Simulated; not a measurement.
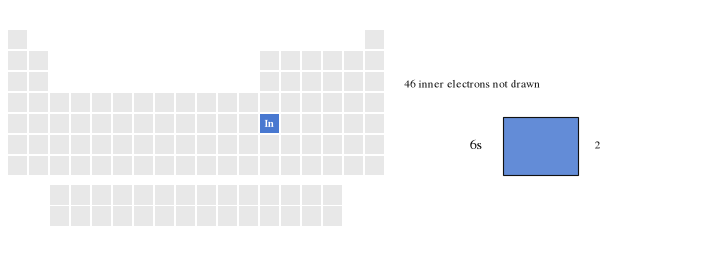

Figure 1. Left, the place of indium in the periodic table; right, the outer shells as the input fills them: a box for each of the 2l + 1 orbitals, shaded by the share of the shell that is filled, with the electron count at the right.

**In⁺: atomic calculation**

In⁺, configuration [Kr] 4d10 6s2. Level asked for: Dirac Kohn-Sham, HCTH/407, spin-unpolarised, spherical densities, finite nucleus (a radial solver).

Input:
```
Z 49
configuration [Kr] 4d10 6s2
relativity Dirac
functional hcth_407
spin unpolarised
j_filling energy
nucleus finite rms 4.6156 fm
c 137.035999084
```

Energies in input and log are in hartree, lengths in bohr (the nuclear radius in fm).

Hardware: 1 CPU thread, shared host.

Output:
```
1s1/2   1   2.0000       -1019.60022163
2s1/2   1   2.0000        -153.39824519
2p1/2   1   2.0000        -143.18531927
2p3/2   1   4.0000        -135.43534842
3s1/2   1   2.0000         -29.68744402
3p1/2   1   2.0000         -25.55366624
3p3/2   1   4.0000         -24.15007269
3d3/2   1   4.0000         -16.82579008
3d5/2   1   6.0000         -16.53727013
4s1/2   1   2.0000          -5.07703590
4p1/2   1   2.0000          -3.72327198
4p3/2   1   4.0000          -3.47819205
4d3/2   1   4.0000          -1.37111887
4d5/2   1   6.0000          -1.33819455
6s1/2   1   2.0000          -0.25896062
Etot -5885.697138764149
Ekin 6183.3488196389535
Encl -14251.557725110277
Eh 2345.9671080391454
Exc -163.4553413319712
err 0.04939993439311776
it 170
```

What the run reported:

| quantity | value |
| --- | --- |
| outcome | not converged |
| total energy | −5885.6971 hartree |
| kinetic energy | 6183.3488 hartree |
| electron–nucleus energy | −14251.5577 hartree |
| Hartree energy | 2345.9671 hartree |
| exchange–correlation energy | −163.455341 hartree |
| SCF iterations | 170 |
| wall time | 1.3 s |

What went wrong:

The run did not meet its convergence test in 170 iterations, so its last values are not results.
